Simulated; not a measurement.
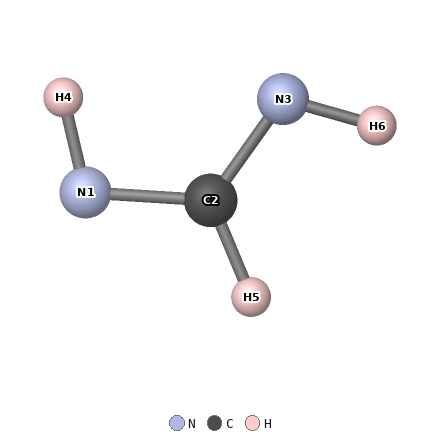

The system is CH₃N₂, SMILES [NH]C=N, spin multiplicity 2; the picture shows the reference structure. First axis: dihedral H4–N1–C2–N3. Second axis: dihedral N1–C2–N3–H6. Nothing is relaxed (all other coordinates rigid). The scan uses a 12 × 12 grid; 74 points were computed and 70 follow by symmetry. Energies: kJ/mol, counted from the relaxed molecule at the same level. Energies and slopes of some neighbouring points disagree (a jump in structure or state, or too coarse a mesh). Computed with an electronic-structure code, UKS PBE0-D4/def2-SVP.

Its coordinates:

```yaml
atoms:
  - { symbol: N, position_ang: [-0.7468, -0.2148, -1.1138] }
  - { symbol: C, position_ang: [0.2179, 0.0585, -0.2488] }
  - { symbol: N, position_ang: [0.0232, 0.0142, 1.0562] }
  - { symbol: H, position_ang: [-1.5825, -0.4420, -0.5540] }
  - { symbol: H, position_ang: [1.1967, 0.3261, -0.6864] }
  - { symbol: H, position_ang: [0.8915, 0.2580, 1.5467] }
```

Range: dihedral H4–N1–C2–N3 from −180 to 150°; dihedral N1–C2–N3–H6 from −180 to 150°.

Q: Predict the map.

A: The lowest grid point is at dihedral H4–N1–C2–N3 = 0°, dihedral N1–C2–N3–H6 = −180°, 0 kJ/mol from the relaxed molecule at the same level. Some other grid points that lie below all their computed neighbours, which need not make them true minima: dihedral H4–N1–C2–N3 = −180°, dihedral N1–C2–N3–H6 = 0° (6 kJ/mol higher); dihedral H4–N1–C2–N3 = −180°, dihedral N1–C2–N3–H6 = −180° (18 kJ/mol higher); dihedral H4–N1–C2–N3 = 0°, dihedral N1–C2–N3–H6 = 0° (19 kJ/mol higher). The highest grid point, dihedral H4–N1–C2–N3 = −90°, dihedral N1–C2–N3–H6 = 90°, lies 212 kJ/mol above the lowest.

```tsv
dihedral N1–C2–N3–H6 ↓, dihedral H4–N1–C2–N3 →	−180	−150	−120	−90	−60	−30	0	30	60	90	120	150
150	33	51	83	99	95	48	15	31	71	91	87	53
120	60	87	142	175	170	83	44	65	123	163	163	91
90	71	105	182	212	167	91	59	89	161	204	170	97
60	60	101	165	164	127	73	56	95	160	160	126	76
30	26	52	83	90	74	41	33	67	93	89	68	36
0	6	20	46	60	56	33	19	33	56	60	46	20
−30	26	36	68	89	93	67	33	41	74	90	83	52
−60	60	76	126	160	160	95	56	73	127	164	165	101
−90	71	97	170	204	161	89	59	91	167	212	182	105
−120	60	91	163	163	123	65	44	83	170	175	142	87
−150	33	53	87	91	71	31	15	48	95	99	83	51
−180	18	32	56	65	55	21	0	21	55	65	56	32
```

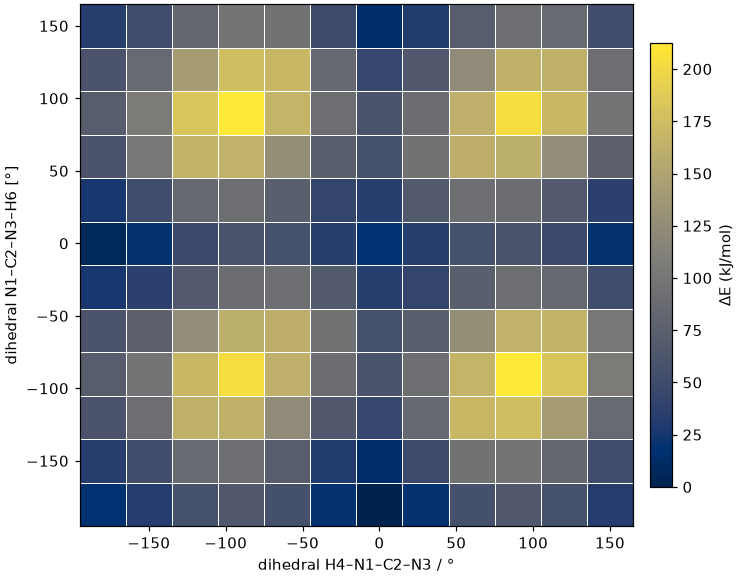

The picture shows one coloured cell a grid point.

The whole map (74 points run) took 13 min on 1 thread of Intel(R) Xeon(R) Processor @ 2.50GHz (Skylake/Cascade Lake), on a shared host.
